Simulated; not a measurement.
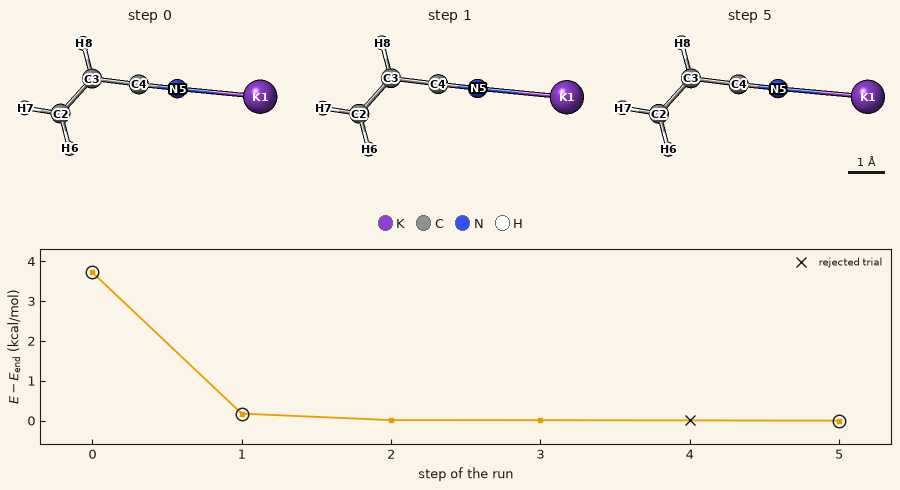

Frames of a relaxation of C3H3KN (charge +1) (coarse preliminary run), marked on the history of the run. The picture is a ball-and-stick view, seen at a tilt.

Theory: RKS PBE-D4/def2-SVP. Settings: force threshold 0.03 eV/Å; at most 250 steps.

### What happens along the run?

The energy falls by 3.72 kcal/mol in 4 accepted moves (5 points after the start). The largest force component goes from 2.4 to 0.014 eV/Å. The line search rejected the trial step at point 4 of the run, counted from 0. The largest move after the best rigid fit is that of K1, 0.22 Å. Largest moves by element: K 0.22 Å, H 0.07 Å, C 0.05 Å, N 0.02 Å. Some distances before and after: K1–N5 2.459 → 2.665 Å, C3–C4 1.399 → 1.426 Å, C4–N5 1.150 → 1.174 Å, C2–H6 1.080 → 1.101 Å. The run took 7 s on 4 threads of Arm Neoverse V1, with other jobs on the host. From step 0 to 1: K1 moves most (0.20 Å), energy −3.54 kcal/mol. From step 1 to 5: K1 moves most (0.03 Å), energy −0.18 kcal/mol.

| step | E − E(0), kcal/mol | largest force component, eV/Å | note |
| --- | --- | --- | --- |
| 0 | 0.00 | 2.3837 |  |
| 1 | -3.54 | 0.4428 |  |
| 2 | -3.71 | 0.1236 |  |
| 3 | -3.71 | 0.1107 |  |
| 4 | -3.70 | 0.0653 | rejected |
| 5 | -3.72 | 0.0138 |  |
